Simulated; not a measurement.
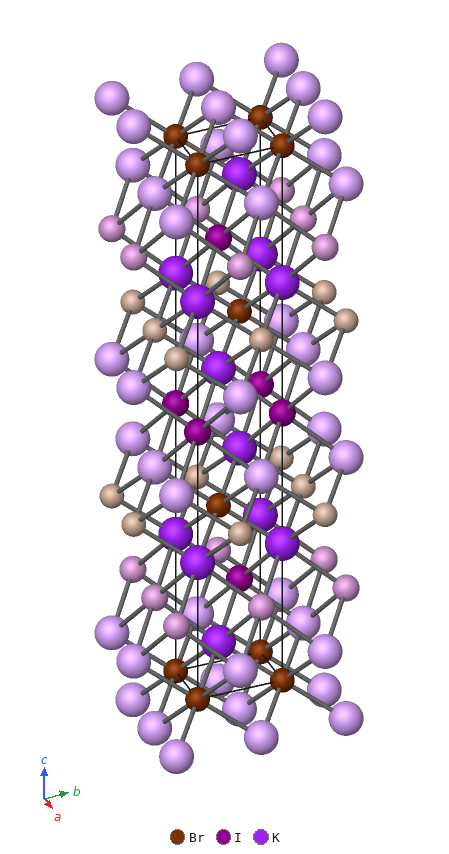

The figure gives a ball-and-stick picture of the atoms, viewed slightly off an axis. One conventional unit cell is outlined, and atoms on its boundary appear in each equivalent place. Atoms of adjacent cells appear where they bond to atoms in the box, in fainter colours.

K2IBr, space group R-3m (No. 166), a = 4.837 Å, b = 4.837 Å, c = 23.760 Å, α = 90.00°, β = 90.00°, γ = 120.00°. The cell started as a structure type filled with these elements by a generator (whether the compound takes this form wasn't checked). Earlier steps of the study may have refined or changed the cell and positions. The program was used for an electronic-structure calculation on it.

This one geometry was computed with an electronic-structure code (DFT, plane waves, PAW) at five levels of theory: r2SCAN, PBE0, HSE06, PBE and PBE with spin-orbit coupling. It was relaxed beforehand with r2SCAN.

**How does the band gap change with the level of theory?**

PBE with spin-orbit coupling: a gap of 3.52 eV, direct; PBE: a gap of 3.84 eV, direct; r2SCAN: a gap of 4.44 eV, direct; HSE06: a gap of 4.85 eV, direct; PBE0: a gap of 5.54 eV, direct.

**Collect the results in a table.**

| level | cutoff (eV) | k-mesh of the run's cell | gap (eV) | pressure (GPa) |
| --- | --- | --- | --- | --- |
| r2SCAN | 500 | 6×6×6 | 4.44 | 0.0 |
| PBE0 | 420 | 4×4×4 | 5.54 | 0.3 |
| HSE06 | 420 | 4×4×4 | 4.85 | 0.3 |
| PBE | 420 | 6×6×6 | 3.84 | 0.6 |
| PBE with spin-orbit coupling | 420 | 6×6×6 | 3.52 | 0.6 |

Gaps are taken on the k-mesh, the band path or extra points of each run.

Run times: 5 timed runs behind this (inputs of 4 atoms) took 29 s to 10 min of wall time each (median 92 s), on 2 threads (processor not recorded). Of these: PBE band structure, 29 s; r2SCAN single point, 34 s; PBE0 single point, 7.4 min; HSE06 single point, 10 min. Launch command: `dft run input.yaml --threads 2 --pin off --max-ram 2211MiB --backend cpu --events-out ev --progress --plain --runs-dir out`. The times give a sense of scale, and aren't a controlled comparison. The program was a development build.
